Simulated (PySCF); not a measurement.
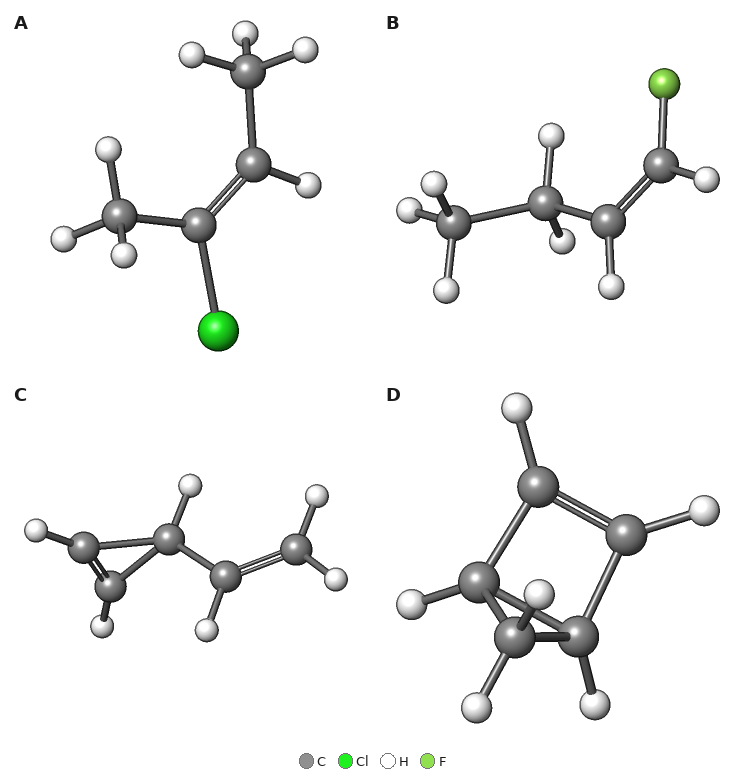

(Drawn from a calculation with PySCF.)

**Which panel belongs to which SMILES?**
(1) CC/C=C\F
(2) C=CC1C=C1
(3) C1=C[C@H]2C[C@@H]12
(4) C/C=C(\C)Cl

A is (4), B is (1), C is (2), D is (3).

Timing: 4 timed runs behind this (inputs of 11 to 12 atoms) took 15 s to 1.9 min of wall time each, on one thread (processor not recorded).
